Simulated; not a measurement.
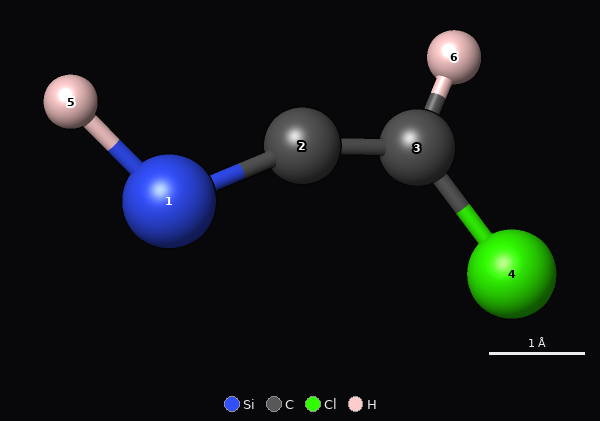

**Figure 1.** The starting structure (ball-and-stick view, seen at a tilt; atoms are numbered from 1 in the order of the input).

Nudged elastic band of C2H2ClSi (charge +1)

- system: C2H2ClSi, charge +1
- method: RKS PBE0/def2-SVP

It belongs to a series of runs on one base structure; here: band between the two ends. Figures and captions count atoms from 1; the log counts them from 0 in places.

## Log
```
Engine: dft, x86_64-unknown-linux-gnu
Functional definition: PBE0
  parameter a = 0.25
  parameter kappa = 0.804
  parameter beta = 0.06672455060314922
  exchange = (1 - a)*pbe_x(kappa = kappa, mu = beta*pi^2/3) + a*exact_x
  correlation = pbe_c(beta = beta)
786 factors; integrals over basis functions are off by at most 2.2e-4 eV
mean field evaluation 1: about -22458.9509 eV, gradient 7.2e1 eV
mean field evaluation 2: about -22385.0321 eV, gradient 1.4e2 eV
mean field evaluation 4: about -22476.4847 eV, gradient 1.2e1 eV
mean field evaluation 8: about -22476.9374 eV, gradient 4.2e-1 eV
mean field evaluation 16: about -22476.9541 eV, gradient 5.1e-5 eV
mean field -22476.95406273 eV, -826.0128263785 hartree, gradient 5.1e-5 eV, S^2 0.000000; 0 other end points of the search recorded, 0 dependent functions left out
the calculation of the forces begins
reference -22476.95408449 eV, -826.0128271783 hartree; 22, 22 occupied and 52, 52 virtual orbitals, 786 factors
786 factors; integrals over basis functions are off by at most 1.2e-3 eV
mean field evaluation 32: about -22478.4881 eV, gradient 2.5e-4 eV
mean field -22478.48810225 eV, -826.0692012913 hartree, gradient 2.3e-5 eV, S^2 0.000000; 0 other end points of the search recorded, 0 dependent functions left out
[... from here on the field's lines of each further geometry are left out, up to the last ...]
NEB iter   1: max|band force component| = 1.551e1 eV/Å  barrier→ = 4.8519 eV  barrier← = 6.3860 eV  Δτ_max = 0.2000 Å  (261 SCF iters)
NEB iter   2: max|band force component| = 6.785e0 eV/Å  barrier→ = 2.8442 eV  barrier← = 4.3782 eV  Δτ_max = 0.2000 Å  (230 SCF iters)
NEB iter   3: max|band force component| = 2.933e0 eV/Å  barrier→ = 2.5538 eV  barrier← = 4.0878 eV  Δτ_max = 0.2000 Å  (229 SCF iters)
NEB iter   4: max|band force component| = 2.655e0 eV/Å  barrier→ = 2.3307 eV  barrier← = 3.8648 eV  Δτ_max = 0.2000 Å  (232 SCF iters)
NEB iter   5: max|band force component| = 2.652e0 eV/Å  barrier→ = 1.4992 eV  barrier← = 3.0333 eV  Δτ_max = 0.1020 Å  (235 SCF iters)
NEB iter   6: max|band force component| = 2.035e0 eV/Å  barrier→ = 1.3653 eV  barrier← = 2.8994 eV  Δτ_max = 0.1998 Å  (227 SCF iters)
NEB iter   7: max|band force component| = 2.076e0 eV/Å  barrier→ = 0.9806 eV  barrier← = 2.5146 eV  Δτ_max = 0.1064 Å  (231 SCF iters)
NEB iter   8: max|band force component| = 9.471e-1 eV/Å  barrier→ = 0.7281 eV  barrier← = 2.2621 eV  Δτ_max = 0.2000 Å  (220 SCF iters)
NEB iter   9: max|band force component| = 1.763e0 eV/Å  barrier→ = 0.5368 eV  barrier← = 2.0708 eV  Δτ_max = 0.1016 Å  (224 SCF iters)
NEB iter  10: max|band force component| = 5.840e-1 eV/Å  barrier→ = 0.4950 eV  barrier← = 2.0290 eV  Δτ_max = 0.1994 Å  (217 SCF iters)
NEB iter  11: max|band force component| = 1.261e0 eV/Å  barrier→ = 0.6320 eV  barrier← = 2.1661 eV  Δτ_max = 0.0996 Å  (240 SCF iters)
NEB iter  12: max|band force component| = 5.110e-1 eV/Å  barrier→ = 0.5641 eV  barrier← = 2.0981 eV  Δτ_max = 0.0998 Å  (216 SCF iters)
NEB iter  13: max|band force component| = 6.342e-1 eV/Å  barrier→ = 0.5778 eV  barrier← = 2.1118 eV  Δτ_max = 0.0507 Å  (224 SCF iters)
NEB iter  14: max|band force component| = 7.871e-1 eV/Å  barrier→ = 0.5484 eV  barrier← = 2.0824 eV  Δτ_max = 0.0253 Å  (216 SCF iters)
NEB iter  15: max|band force component| = 5.821e-1 eV/Å  barrier→ = 0.5592 eV  barrier← = 2.0933 eV  CI = image 3  Δτ_max = 0.0501 Å  (210 SCF iters)
NEB iter  16: max|band force component| = 5.991e-1 eV/Å  barrier→ = 0.6106 eV  barrier← = 2.1447 eV  CI = image 3  Δτ_max = 0.0895 Å  (218 SCF iters)
NEB iter  17: max|band force component| = 3.131e-1 eV/Å  barrier→ = 0.6833 eV  barrier← = 2.2174 eV  CI = image 3  Δτ_max = 0.0422 Å  (224 SCF iters)
NEB iter  18: max|band force component| = 3.688e-1 eV/Å  barrier→ = 0.7132 eV  barrier← = 2.2473 eV  CI = image 3  Δτ_max = 0.0214 Å  (224 SCF iters)
NEB iter  19: max|band force component| = 4.340e-1 eV/Å  barrier→ = 0.7179 eV  barrier← = 2.2519 eV  CI = image 3  Δτ_max = 0.0106 Å  (215 SCF iters)
NEB iter  20: max|band force component| = 2.360e-1 eV/Å  barrier→ = 0.7167 eV  barrier← = 2.2507 eV  CI = image 3  Δτ_max = 0.0206 Å  (219 SCF iters)
NEB iter  21: max|band force component| = 1.524e-1 eV/Å  barrier→ = 0.7163 eV  barrier← = 2.2504 eV  CI = image 3  Δτ_max = 0.0164 Å  (199 SCF iters)
NEB iter  22: max|band force component| = 6.020e-2 eV/Å  barrier→ = 0.7180 eV  barrier← = 2.2520 eV  CI = image 3  Δτ_max = 0.0211 Å  (211 SCF iters)
NEB iter  23: max|band force component| = 1.693e-1 eV/Å  barrier→ = 0.7180 eV  barrier← = 2.2521 eV  CI = image 3  Δτ_max = 0.0106 Å  (192 SCF iters)
NEB iter  24: max|band force component| = 1.120e-1 eV/Å  barrier→ = 0.7179 eV  barrier← = 2.2520 eV  CI = image 3  Δτ_max = 0.0106 Å  (176 SCF iters)
NEB iter  25: max|band force component| = 2.071e-1 eV/Å  barrier→ = 0.7179 eV  barrier← = 2.2519 eV  CI = image 3  Δτ_max = 0.0053 Å  (181 SCF iters)
NEB iter  26: max|band force component| = 9.285e-2 eV/Å  barrier→ = 0.7179 eV  barrier← = 2.2519 eV  CI = image 3  Δτ_max = 0.0078 Å  (165 SCF iters)
the calculation of the forces begins
reference -22477.44799729 eV, -826.0309781390 hartree; 22, 22 occupied and 52, 52 virtual orbitals, 786 factors
786 factors; integrals over basis functions are off by at most 8.2e-4 eV
mean field evaluation 1472: about -22461.6486 eV, gradient 6.8e1 eV
mean field -22476.23616023 eV, -825.9864439486 hartree, gradient 5.1e-5 eV, S^2 0.000000; 1 other end points of the search recorded, 0 dependent functions left out
the calculation of the forces begins
reference -22476.23618206 eV, -825.9864447508 hartree; 22, 22 occupied and 52, 52 virtual orbitals, 786 factors
NEB iter  27: max|band force component| = 3.554e-2 eV/Å  barrier→ = 0.7179 eV  barrier← = 2.2519 eV  CI = image 3  Δτ_max = 0.0000 Å  (362 SCF iters)
```

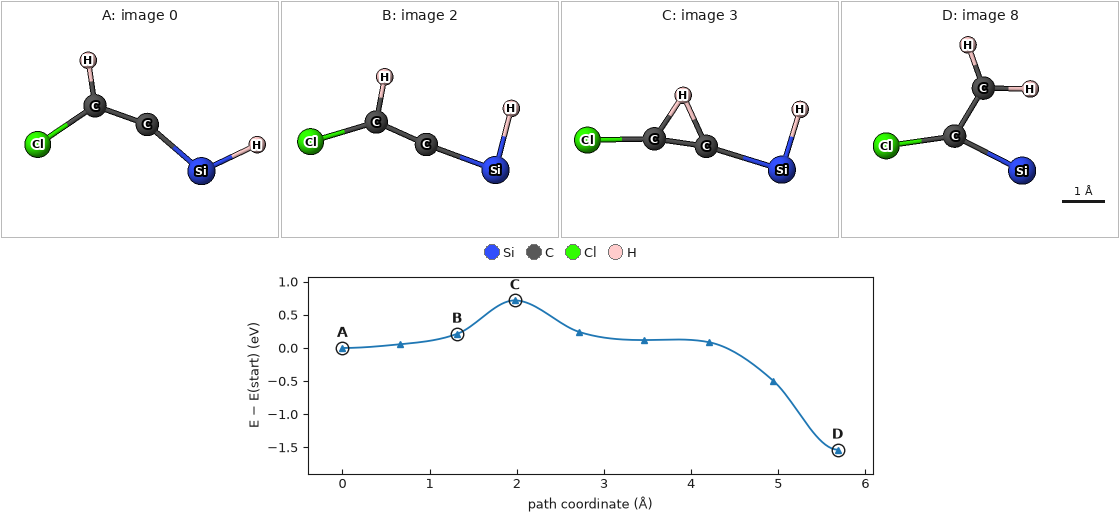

**Figure 2.** Images of the last band (counted from 0; ball-and-stick, seen on its broad side) above the energy along the path; the line is a cubic interpolation that uses the forces. The highest image is number 3, 0.718 eV above the start and 2.252 eV above the end (the climbing image); the end lies 1.534 eV below the start. The path is 5.68 Å long. The band converged in 27 iterations.

```
Total energy: -22476.23618206 eV, -825.9864447508 hartree
Atom 0 at    -1.068101     1.237626    -1.322229 Å, force    -0.000188     0.000099    -0.000232 eV/Å
Atom 1 at    -0.271307    -0.053456    -0.177798 Å, force     0.004815     0.000349     0.003494 eV/Å
Atom 2 at     0.112615    -1.029793     0.526117 Å, force    -0.003489    -0.004654    -0.000497 eV/Å
Atom 3 at     0.394143    -2.404223     1.325572 Å, force    -0.000276     0.002432    -0.001334 eV/Å
Atom 4 at     0.012220     2.240501    -0.954395 Å, force    -0.000792    -0.000362    -0.000452 eV/Å
Atom 5 at     0.820430     0.009344     0.602723 Å, force    -0.000069     0.002136    -0.000979 eV/Å
Dipole moment:     0.127430     0.445305    -0.097255 e Å
this run last wrote the band of iteration 27 to [file]
```

## The last band as extended XYZ (Å, eV, eV/Å)
```
6
Properties=species:S:1:pos:R:3:forces:R:3 image=0 energy=-22476.95406
Si   -1.0540    0.9923   -1.2058    0.0053  -0.0014   0.0000
C    -0.0088    0.2077   -0.0946   -0.0079   0.0090  -0.0075
C     0.4795   -0.7607    0.6828    0.0059  -0.0063   0.0051
Cl   -0.1541   -2.2969    0.8720   -0.0031  -0.0009   0.0004
H    -0.6552    2.3975   -1.5187   -0.0014  -0.0022   0.0030
H     1.3926   -0.5398    1.2643    0.0011   0.0018  -0.0010
6
Properties=species:S:1:pos:R:3:forces:R:3 image=1 energy=-22476.89826
Si   -1.1892    1.0131   -1.3173   -0.0092  -0.0265   0.0065
C    -0.2050    0.1076   -0.1975    0.0368   0.0423   0.0075
C     0.4114   -0.7361    0.6213    0.0217  -0.0047   0.0175
Cl   -0.0027   -2.3107    0.9904   -0.0403   0.0139  -0.0361
H    -0.3279    2.2524   -1.2101   -0.0477   0.0221  -0.0459
H     1.3134   -0.3263    1.1132    0.0387  -0.0472   0.0505
6
Properties=species:S:1:pos:R:3:forces:R:3 image=2 energy=-22476.73993
Si   -1.1927    1.1267   -1.3690   -0.1009  -0.0972  -0.0353
C    -0.3747   -0.0022   -0.2777   -0.0738   0.0836  -0.0806
C     0.2941   -0.7778    0.5543    0.1380   0.2206  -0.0152
Cl    0.2255   -2.3189    1.1624   -0.1899   0.0678  -0.1628
H    -0.0789    2.1005   -0.9618   -0.0710  -0.1469   0.0117
H     1.1268   -0.1283    0.8917    0.2977  -0.1279   0.2821
6
Properties=species:S:1:pos:R:3:forces:R:3 image=3 energy=-22476.23616
Si   -1.0681    1.2376   -1.3222   -0.0002   0.0001  -0.0002
C    -0.2713   -0.0535   -0.1778    0.0048   0.0003   0.0035
C     0.1126   -1.0298    0.5261   -0.0035  -0.0047  -0.0005
Cl    0.3941   -2.4042    1.3256   -0.0003   0.0024  -0.0013
H     0.0122    2.2405   -0.9544   -0.0008  -0.0004  -0.0005
H     0.8204    0.0093    0.6027   -0.0001   0.0021  -0.0010
6
Properties=species:S:1:pos:R:3:forces:R:3 image=4 energy=-22476.71270
Si   -0.9923    1.1545   -1.2280    0.0227  -0.0890   0.0550
C    -0.0134   -0.0609    0.0162    0.1722  -0.0102   0.1315
C     0.0062   -1.2156    0.5265   -0.0524  -0.1166   0.0114
Cl    0.1212   -2.6290    1.2182   -0.1355  -0.1293  -0.0445
H     0.0168    2.2641   -0.9594   -0.0381   0.0056  -0.0305
H     0.8616    0.4870    0.4265    0.0311   0.3395  -0.1228
6
Properties=species:S:1:pos:R:3:forces:R:3 image=5 energy=-22476.83441
Si   -1.0044    0.9430   -1.1352    0.0011  -0.0009   0.0004
C     0.2711    0.0060    0.1989   -0.0029   0.0005  -0.0022
C     0.0860   -1.1810    0.5692    0.0006   0.0007   0.0000
Cl   -0.2826   -2.6735    0.9350    0.0004  -0.0007   0.0010
H    -0.1326    2.1897   -1.0436    0.0004   0.0010   0.0008
H     1.0625    0.7158    0.4756    0.0005  -0.0007   0.0001
6
Properties=species:S:1:pos:R:3:forces:R:3 image=6 energy=-22476.86558
Si   -1.0141    0.6574   -1.0301   -0.0307  -0.1479   0.0386
C     0.4957    0.1187    0.3175    0.1125   0.0409   0.0620
C     0.0014   -1.0229    0.4390   -0.0252   0.0927  -0.0529
Cl   -0.5835   -2.4947    0.6373   -0.0913   0.0771  -0.1022
H    -0.1924    1.9478   -0.9814   -0.0557  -0.1117   0.0087
H     1.2930    0.7936    0.6178    0.0905   0.0488   0.0458
6
Properties=species:S:1:pos:R:3:forces:R:3 image=7 energy=-22477.44798
Si   -1.0966    0.4754   -1.0149   -0.1768  -0.3749   0.0275
C     0.5192    0.2729    0.2676    0.0452   0.2982  -0.0981
C    -0.2288   -0.7738    0.1627   -0.3909   0.4629  -0.4863
Cl   -0.5470   -2.3432    0.6012    0.1355   0.2708  -0.0153
H    -0.0221    1.5642   -0.6899    0.2504  -0.7203   0.4988
H     1.3754    0.8045    0.6733    0.1366   0.0632   0.0735
6
Properties=species:S:1:pos:R:3:forces:R:3 image=8 energy=-22478.48810
Si   -1.3358    0.3929   -1.1566   -0.0041   0.0031  -0.0040
C     0.4328    0.4373    0.1327   -0.0017   0.0029  -0.0045
C    -0.3762   -0.6400   -0.0024    0.0147   0.0183  -0.0035
Cl   -0.2734   -2.1402    0.7165   -0.0021  -0.0088   0.0065
H     0.2160    1.3897   -0.4389   -0.0042  -0.0122   0.0066
H     1.3367    0.5603    0.7487   -0.0026  -0.0033  -0.0012
```

The run was set up as follows.

## Input file
```yaml
crystal:
  periodic: [false, false, false]
  atoms:
    - { symbol: Si, position_ang: [-1.053996, 0.992262, -1.20578] }
    - { symbol: C, position_ang: [-0.008831, 0.207715, -0.094618] }
    - { symbol: C, position_ang: [0.47953, -0.760747, 0.682807] }
    - { symbol: Cl, position_ang: [-0.154149, -2.296934, 0.872012] }
    - { symbol: H, position_ang: [-0.655191, 2.39755, -1.518688] }
    - { symbol: H, position_ang: [1.392637, -0.539846, 1.264257] }
total_charge: 1
basis:
  gaussian: { orbitals: def2-SVP }
hamiltonian:
  xc: pbe0
neb:
  order_check: false
  images: 7
  f_tol: 0.05
  max_iterations: 60
  final_atoms:
    - { symbol: Si, position_ang: [-1.33584487, 0.39288652, -1.15659737] }
    - { symbol: C, position_ang: [0.4327682, 0.43725533, 0.13269104] }
    - { symbol: C, position_ang: [-0.37617299, -0.64003383, -0.0023903] }
    - { symbol: Cl, position_ang: [-0.27343965, -2.14017187, 0.71653785] }
    - { symbol: H, position_ang: [0.21596496, 1.38974936, -0.4389167] }
    - { symbol: H, position_ang: [1.33672435, 0.56031449, 0.74866547] }
  initial_path:
    images:
      - { positions_ang: [[-1.053996, 0.992262, -1.20578], [-0.008831, 0.207715, -0.094618], [0.47953, -0.760747, 0.682807], [-0.154149, -2.296934, 0.872012], [-0.655191, 2.39755, -1.518688], [1.392637, -0.539846, 1.264257]] }
      - { positions_ang: [[-0.92780352, 1.03183352, -1.12736767], [0.08499403, 0.19773865, -0.01876177], [0.47388039, -0.83132119, 0.70757362], [-0.25791437, -2.31280931, 0.80055759], [-0.76633924, 2.34168355, -1.57941352], [1.39318271, -0.42712522, 1.21740176]] }
      - { positions_ang: [[-0.80161103, 1.07140504, -1.04895534], [0.17881906, 0.18776229, 0.05709445], [0.46823078, -0.90189538, 0.73234024], [-0.36167973, -2.32868463, 0.72910318], [-0.87748749, 2.28581711, -1.64013904], [1.39372842, -0.31440443, 1.17054652]] }
      - { positions_ang: [[-0.67541855, 1.11097656, -0.97054301], [0.27264409, 0.17778594, 0.13295068], [0.46258117, -0.97246957, 0.75710685], [-0.4654451, -2.34455994, 0.65764877], [-0.98863573, 2.22995066, -1.70086457], [1.39427412, -0.20168365, 1.12369128]] }
      - { positions_ang: [[-0.54922606, 1.15054808, -0.89213068], [0.36646912, 0.16780959, 0.2088069], [0.45693156, -1.04304376, 0.78187347], [-0.56921047, -2.36043525, 0.58619436], [-1.09978398, 2.17408421, -1.76159009], [1.39481983, -0.08896286, 1.07683604]] }
      - { positions_ang: [[-0.74588076, 0.96113269, -0.95824735], [0.38304389, 0.23517102, 0.18977794], [0.24865542, -0.94229128, 0.58580753], [-0.49526776, -2.30536941, 0.61878023], [-0.77084674, 1.9780005, -1.43092174], [1.38029596, 0.07335648, 0.9947934]] }
      - { positions_ang: [[-0.94253546, 0.7717173, -1.02436403], [0.39961866, 0.30253246, 0.17074897], [0.04037928, -0.8415388, 0.38974158], [-0.42132506, -2.25030356, 0.65136611], [-0.44190951, 1.78191678, -1.10025339], [1.36577209, 0.23567581, 0.91275075]] }
      - { positions_ang: [[-1.13919016, 0.58230191, -1.0904807], [0.41619343, 0.36989389, 0.15172001], [-0.16789686, -0.74078631, 0.19367564], [-0.34738235, -2.19523772, 0.68395198], [-0.11297228, 1.58583307, -0.76958504], [1.35124822, 0.39799515, 0.83070811]] }
      - { positions_ang: [[-1.33584487, 0.39288652, -1.15659737], [0.4327682, 0.43725533, 0.13269104], [-0.37617299, -0.64003383, -0.0023903], [-0.27343965, -2.14017187, 0.71653785], [0.21596496, 1.38974936, -0.4389167], [1.33672435, 0.56031449, 0.74866547]] }
```

Launch command:
```bash
dft run input.yaml --threads 1 --pin off --max-ram 2048MiB --backend cpu --events-out ev --progress --plain --runs-dir out
```

## Summary

| quantity | value |
| --- | --- |
| outcome | converged |
| highest image above the start | 0.718 eV |
| highest image above the end | 2.252 eV |
| hardware | 1 thread of Intel Xeon (Granite Rapids), 64 GiB of memory available, shared host |
| wall time | 4.6 min |
| peak memory | 0.16 GiB |

## Notes

Whether the highest image is a saddle point, and of what order, was not checked.
